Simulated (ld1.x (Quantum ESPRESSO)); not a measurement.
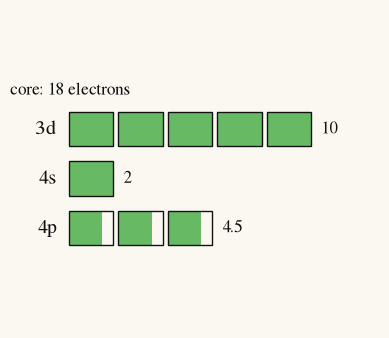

The valence shells of the reference configuration: a box for each of the 2l + 1 orbitals, shaded by the share of the shell that is filled, with the electron count at the right.

Pseudopotential generation for Br (part 1 of 2)

- system: bromine (Br, Z = 35), core [Ar], reference valence 3d10 4s2 4p4.5 (an ion of charge +0.5), valence charge 17.
- method: TM potential, PBE, scalar-relativistic, made with ld1.x (Quantum ESPRESSO) 7.5

**The input**
```
 &input
   title='Br', zed=35., rel=1, dft='PBE', iswitch=3,
   config='[Ar] 3d10 4s2 4p4.5',
   nld=3, rlderiv=1.40, eminld=-7.0, emaxld=5.0, deld=0.02
 /
 &inputp
   pseudotype=2, tm=.true., lloc=2,
   nlcc=.true., rcore=0.40,
   file_pseudopw='Br.UPF', file_wfcaegen='ae.wfc', file_wfcncgen='nc.wfc', file_beta='beta', file_chi='chi'
 /
3
4S  1  0   2.00   0.00  1.05  1.05  0.0
4P  2  1   4.50   0.00  1.30  1.30  0.0
3D  3  2  10.00   0.00  0.75  0.75  0.0
 &test
   configts(1)='3d10 4s2 4p4.5'
 /
```

**Input of the test run**
```
 &input
   title='Br', zed=35., rel=1, dft='PBE', iswitch=2,
   config='[Ar] 3d10 4s2 4p4.5'
 /
 &test
   file_pseudo='Br.UPF', nconf=8,
   configts(1)='3d10 4s2 4p4.5',
   configts(2)='3d10 4s2 4p5',
   configts(3)='3d10 4s2 4p4',
   configts(4)='3d10 4s2 4p3',
   configts(5)='3d9 4s2 4p5',
   configts(6)='3d10 4s2 4p1',
   configts(7)='3d10 4s1 4p6',
   configts(8)='3d10 4s1 4p5'
 /
```

Launched with:
```bash
ld1.x < Br.in > Br.out
```

**Output**
```
     Program LD1 v.7.5
     --------------------------- All-electron run ----------------------------

     Br
     scalar relativistic calculation

     atomic number is 35.00
     dft =PBE   lsd =0 sic =0 latt =0  beta=0.20 tr2=1.0E-14
     Exchange-correlation= PBE
                           (   1   4   3   4   0   0   0)
     mesh =1213 r(mesh) =  98.95369 a.u. xmin = -7.00 dx = 0.01250
     1 Ry =  13.60569312 eV, c = 137.03599908

     n l     nl                  e(Ry)          e(Ha)          e(eV)
     1 0     1S 1( 2.00)      -979.2639      -489.6319    -13323.5640
     2 0     2S 1( 2.00)      -127.7774       -63.8887     -1738.4999
     2 1     2P 1( 6.00)      -112.7441       -56.3721     -1533.9621
     3 0     3S 1( 2.00)       -17.8931        -8.9466      -243.4487
     3 1     3P 1( 6.00)       -13.1463        -6.5732      -178.8649
     3 2     3D 1(10.00)        -5.2982        -2.6491       -72.0852
     4 0     4S 1( 2.00)        -1.8444        -0.9222       -25.0941
     4 1     4P 1( 4.50)        -0.9189        -0.4594       -12.5018

     final scf error:  1.5E-15 reached in  35 iterations

     Etot =   -5212.456550 Ry,   -2606.228275 Ha,  -70919.084238 eV

     Ekin =    5325.266820 Ry,    2662.633410 Ha,   72453.946149 eV
     Encl =  -12555.736857 Ry,   -6277.868428 Ha, -170829.502608 eV
     Eh   =    2201.881534 Ry,    1100.940767 Ha,   29958.124448 eV
     Exc  =    -183.868047 Ry,     -91.934024 Ha,   -2501.652227 eV

     normalization and overlap integrals

     s(1S/1S) =  1.000000  <r> =   0.0427  <r2> =    0.0025  r(max) =   0.0279
     s(2S/2S) =  1.000000  <r> =   0.1895  <r2> =    0.0424  r(max) =   0.1584
     s(2P/2P) =  1.000000  <r> =   0.1654  <r2> =    0.0335  r(max) =   0.1280
     s(3S/3S) =  1.000000  <r> =   0.5514  <r2> =    0.3498  r(max) =   0.4817
     s(3P/3P) =  1.000000  <r> =   0.5641  <r2> =    0.3728  r(max) =   0.4817
     s(3D/3D) =  1.000000  <r> =   0.5902  <r2> =    0.4322  r(max) =   0.4305
     s(4S/4S) =  1.000000  <r> =   1.6549  <r2> =    3.1348  r(max) =   1.4115
     s(4P/4P) =  1.000000  <r> =   2.0276  <r2> =    4.8011  r(max) =   1.6399

     ------------------------ End of All-electron run ------------------------

     --------------------- Generating NC pseudopotential ---------------------

      Generating local pot.: lloc=2, matching radius rcloc =   0.7500

      Computing core charge for nlcc:

       r > 0.40 : true rho core
       r < 0.40 : rho core = a sin(br)/r    a=  41.49  b=   4.29

      Integrated core pseudo-charge :   9.17

      Wfc   4S  rcut= 1.046  Using Troullier-Martins method

      Wfc   4P  rcut= 1.310  Using Troullier-Martins method

     ------------------- End of pseudopotential generation -------------------

     --------------------------- All-electron run ----------------------------

     Br
     scalar relativistic calculation

     atomic number is 35.00
     dft =PBE   lsd =0 sic =0 latt =0  beta=0.20 tr2=1.0E-14
     Exchange-correlation= PBE
                           (   1   4   3   4   0   0   0)
     mesh =1213 r(mesh) =  98.95369 a.u. xmin = -7.00 dx = 0.01250
     1 Ry =  13.60569312 eV, c = 137.03599908

     n l     nl                  e(Ry)          e(Ha)          e(eV)
     1 0     1S 1( 2.00)      -979.2639      -489.6319    -13323.5640
     2 0     2S 1( 2.00)      -127.7774       -63.8887     -1738.4999
     2 1     2P 1( 6.00)      -112.7441       -56.3721     -1533.9621
     3 0     3S 1( 2.00)       -17.8931        -8.9466      -243.4487
     3 1     3P 1( 6.00)       -13.1463        -6.5732      -178.8649
     3 2     3D 1(10.00)        -5.2982        -2.6491       -72.0852
     4 0     4S 1( 2.00)        -1.8444        -0.9222       -25.0941
     4 1     4P 1( 4.50)        -0.9189        -0.4594       -12.5018

     final scf error:  1.5E-15 reached in  35 iterations

     Etot =   -5212.456550 Ry,   -2606.228275 Ha,  -70919.084238 eV

     Ekin =    5325.266820 Ry,    2662.633410 Ha,   72453.946149 eV
     Encl =  -12555.736857 Ry,   -6277.868428 Ha, -170829.502608 eV
     Eh   =    2201.881534 Ry,    1100.940767 Ha,   29958.124448 eV
     Exc  =    -183.868047 Ry,     -91.934024 Ha,   -2501.652227 eV

     normalization and overlap integrals

     s(1S/1S) =  1.000000  <r> =   0.0427  <r2> =    0.0025  r(max) =   0.0279
     s(2S/2S) =  1.000000  <r> =   0.1895  <r2> =    0.0424  r(max) =   0.1584
     s(2P/2P) =  1.000000  <r> =   0.1654  <r2> =    0.0335  r(max) =   0.1280
     s(3S/3S) =  1.000000  <r> =   0.5514  <r2> =    0.3498  r(max) =   0.4817
     s(3P/3P) =  1.000000  <r> =   0.5641  <r2> =    0.3728  r(max) =   0.4817
     s(3D/3D) =  1.000000  <r> =   0.5902  <r2> =    0.4322  r(max) =   0.4305
     s(4S/4S) =  1.000000  <r> =   1.6549  <r2> =    3.1348  r(max) =   1.4115
     s(4P/4P) =  1.000000  <r> =   2.0276  <r2> =    4.8011  r(max) =   1.6399

     ------------------------ End of All-electron run ------------------------

     Computing logarithmic derivative in   1.40273
     Computing logarithmic derivative in   1.40273
     Computing the partial wave expansion
     R is outside the sphere for l=    0 j= 0.00
     R is outside the sphere for l=    1 j= 0.00
       no projector for channel:   2

     ---------------------- Testing the pseudopotential ----------------------

     Br
     scalar relativistic calculation

     atomic number is 35.00   valence charge is 17.00
     dft =PBE   lsd =0 sic =0 latt =0  beta=0.20 tr2=1.0E-14
     mesh =1213 r(mesh) =  98.95369 xmin = -7.00 dx = 0.01250

     n l     nl             e AE (Ry)        e PS (Ry)    De AE-PS (Ry)
     3 2     3D   1(10.00)       -5.29816       -5.29827        0.00011
     1 0     4S   1( 2.00)       -1.84438       -1.84436       -0.00003
     2 1     4P   1( 4.50)       -0.91887       -0.91885       -0.00001

     eps = 3.1E-15  iter = 28

     Etot =   -5212.456550 Ry,   -2606.228275 Ha,  -70919.084238 eV
     Etotps =  -331.812964 Ry,    -165.906482 Ha,   -4514.545369 eV

     Ekin =     386.459085 Ry,     193.229542 Ha,    5258.043713 eV
     Encl =    -913.802854 Ry,    -456.901427 Ha,  -12432.921206 eV
     Ehrt =     251.804861 Ry,     125.902431 Ha,    3425.979672 eV
     Ecxc =     -67.011665 Ry,     -33.505833 Ha,    -911.740150 eV
     (Ecc =     -24.550720 Ry,     -12.275360 Ha,    -334.029556 eV)
     Epseu=      10.737608 Ry,       5.368804 Ha,     146.092601 eV

     ---------------------- End of pseudopotential test ----------------------
```

**Output of the test run (extracts)**
```
     ---------------------- Testing the pseudopotential ----------------------

     Br
     scalar relativistic calculation

     atomic number is 35.00   valence charge is 17.00
     dft =PBE   lsd =0 sic =0 latt =0  beta=0.20 tr2=1.0E-14
     mesh =1213 r(mesh) =  98.95369 xmin = -7.00 dx = 0.01250

     n l     nl             e AE (Ry)        e PS (Ry)    De AE-PS (Ry)
     3 2     3D   1(10.00)       -5.29816       -5.29827        0.00011
     1 0     4S   1( 2.00)       -1.84438       -1.84436       -0.00003
     2 1     4P   1( 4.50)       -0.91887       -0.91885       -0.00001

     eps = 3.1E-15  iter = 28

     Etot =   -5212.456550 Ry,   -2606.228275 Ha,  -70919.084238 eV
     Etotps =  -331.812964 Ry,    -165.906482 Ha,   -4514.545369 eV

     Ekin =     386.459085 Ry,     193.229542 Ha,    5258.043713 eV
     Encl =    -913.802854 Ry,    -456.901427 Ha,  -12432.921206 eV
     Ehrt =     251.804861 Ry,     125.902431 Ha,    3425.979672 eV
     Ecxc =     -67.011665 Ry,     -33.505833 Ha,    -911.740150 eV
     (Ecc =     -24.550720 Ry,     -12.275360 Ha,    -334.029556 eV)
     Epseu=      10.737608 Ry,       5.368804 Ha,     146.092601 eV

     ---------------------- End of pseudopotential test ----------------------

     ---------------------- Testing the pseudopotential ----------------------

     Br
     scalar relativistic calculation

     atomic number is 35.00   valence charge is 17.00
     dft =PBE   lsd =0 sic =0 latt =0  beta=0.20 tr2=1.0E-14
     mesh =1213 r(mesh) =  98.95369 xmin = -7.00 dx = 0.01250

     n l     nl             e AE (Ry)        e PS (Ry)    De AE-PS (Ry)
     3 2     3D   1(10.00)       -4.90371       -4.90804        0.00432
     1 0     4S   1( 2.00)       -1.47984       -1.48023        0.00039
     2 1     4P   1( 5.00)       -0.57767       -0.57785        0.00018

     eps = 2.3E-15  iter = 28

     Etot =   -5212.829535 Ry,   -2606.414768 Ha,  -70924.158959 eV
     Etotps =  -332.186064 Ry,    -166.093032 Ha,   -4519.621643 eV
     dEtot_ae =      -0.372985 Ry
     dEtot_ps =      -0.373099 Ry,   Delta E=       0.000114 Ry

     Ekin =     386.673170 Ry,     193.336585 Ha,    5260.956487 eV
     Encl =    -920.365744 Ry,    -460.182872 Ha,  -12522.213868 eV
     Ehrt =     258.149456 Ry,     129.074728 Ha,    3512.302281 eV
     Ecxc =     -67.315542 Ry,     -33.657771 Ha,    -915.874607 eV
     (Ecc =     -24.550720 Ry,     -12.275360 Ha,    -334.029556 eV)
     Epseu=      10.672596 Ry,       5.336298 Ha,     145.208065 eV

     ---------------------- End of pseudopotential test ----------------------

     ---------------------- Testing the pseudopotential ----------------------

     Br
     scalar relativistic calculation

     atomic number is 35.00   valence charge is 17.00
     dft =PBE   lsd =0 sic =0 latt =0  beta=0.20 tr2=1.0E-14
     mesh =1213 r(mesh) =  98.95369 xmin = -7.00 dx = 0.01250

     n l     nl             e AE (Ry)        e PS (Ry)    De AE-PS (Ry)
     3 2     3D   1(10.00)       -5.72681       -5.72125       -0.00556  !
     1 0     4S   1( 2.00)       -2.23398       -2.23333       -0.00065
     2 1     4P   1( 4.00)       -1.28406       -1.28371       -0.00035

     eps = 5.9E-15  iter = 31

     Etot =   -5211.906836 Ry,   -2605.953418 Ha,  -70911.604995 eV
     Etotps =  -331.263239 Ry,    -165.631620 Ha,   -4507.065973 eV
     dEtot_ae =       0.549714 Ry
     dEtot_ps =       0.549725 Ry,   Delta E=      -0.000011 Ry

     Ekin =     386.191726 Ry,     193.095863 Ha,    5254.406115 eV
     Encl =    -906.705697 Ry,    -453.352849 Ha,  -12336.359467 eV
     Ehrt =     245.143738 Ry,     122.571869 Ha,    3335.350465 eV
     Ecxc =     -66.681372 Ry,     -33.340686 Ha,    -907.246285 eV
     (Ecc =     -24.550720 Ry,     -12.275360 Ha,    -334.029556 eV)
     Epseu=      10.788366 Ry,       5.394183 Ha,     146.783199 eV

     ---------------------- End of pseudopotential test ----------------------

     ---------------------- Testing the pseudopotential ----------------------

     Br
     scalar relativistic calculation

     atomic number is 35.00   valence charge is 17.00
     dft =PBE   lsd =0 sic =0 latt =0  beta=0.20 tr2=1.0E-14
     mesh =1213 r(mesh) =  98.95369 xmin = -7.00 dx = 0.01250

     n l     nl             e AE (Ry)        e PS (Ry)    De AE-PS (Ry)
     3 2     3D   1(10.00)       -6.67274       -6.65130       -0.02144  !
     1 0     4S   1( 2.00)       -3.07502       -3.07257       -0.00246
     2 1     4P   1( 3.00)       -2.07453       -2.07304       -0.00149

     eps = 7.2E-15  iter = 29

     Etot =   -5210.233974 Ry,   -2605.116987 Ha,  -70888.844544 eV
     Etotps =  -329.590967 Ry,    -164.795484 Ha,   -4484.313553 eV
     dEtot_ae =       2.222577 Ry
     dEtot_ps =       2.221997 Ry,   Delta E=       0.000579 Ry

     Ekin =     385.515512 Ry,     192.757756 Ha,    5245.205744 eV
     Encl =    -891.151359 Ry,    -445.575680 Ha,  -12124.731920 eV
     Ehrt =     231.181888 Ry,     115.590944 Ha,    3145.389829 eV
     Ecxc =     -65.962148 Ry,     -32.981074 Ha,    -897.460739 eV
     (Ecc =     -24.550720 Ry,     -12.275360 Ha,    -334.029556 eV)
     Epseu=      10.825140 Ry,       5.412570 Ha,     147.283533 eV

     ---------------------- End of pseudopotential test ----------------------

     ---------------------- Testing the pseudopotential ----------------------

     Br
     scalar relativistic calculation

     atomic number is 35.00   valence charge is 17.00
     dft =PBE   lsd =0 sic =0 latt =0  beta=0.20 tr2=1.0E-14
     mesh =1213 r(mesh) =  98.95369 xmin = -7.00 dx = 0.01250

     n l     nl             e AE (Ry)        e PS (Ry)    De AE-PS (Ry)
     3 2     3D   1( 9.00)       -6.67139       -6.71128        0.03990  !
     1 0     4S   1( 2.00)       -2.43448       -2.44029        0.00581  !
     2 1     4P   1( 5.00)       -1.41941       -1.40323       -0.01618  !

     eps = 8.4E-15  iter = 29

     Etot =   -5207.064048 Ry,   -2603.532024 Ha,  -70845.715513 eV
     Etotps =  -326.390312 Ry,    -163.195156 Ha,   -4440.766426 eV
     dEtot_ae =       5.392502 Ry
     dEtot_ps =       5.422652 Ry,   Delta E=      -0.030150 Ry

     Ekin =     365.092623 Ry,     182.546312 Ha,    4967.338190 eV
     Encl =    -876.931065 Ry,    -438.465533 Ha,  -11931.254965 eV
     Ehrt =     234.627370 Ry,     117.313685 Ha,    3192.267995 eV
     Ecxc =     -65.055736 Ry,     -32.527868 Ha,    -885.128377 eV
     (Ecc =     -24.550720 Ry,     -12.275360 Ha,    -334.029556 eV)
     Epseu=      15.876496 Ry,       7.938248 Ha,     216.010732 eV

     ---------------------- End of pseudopotential test ----------------------
```

(Continued in part 2.) Outcome of the run: generated, with a ghost state.

Run time: the calculation behind this took 2.3 s of wall time on one thread (processor not recorded).
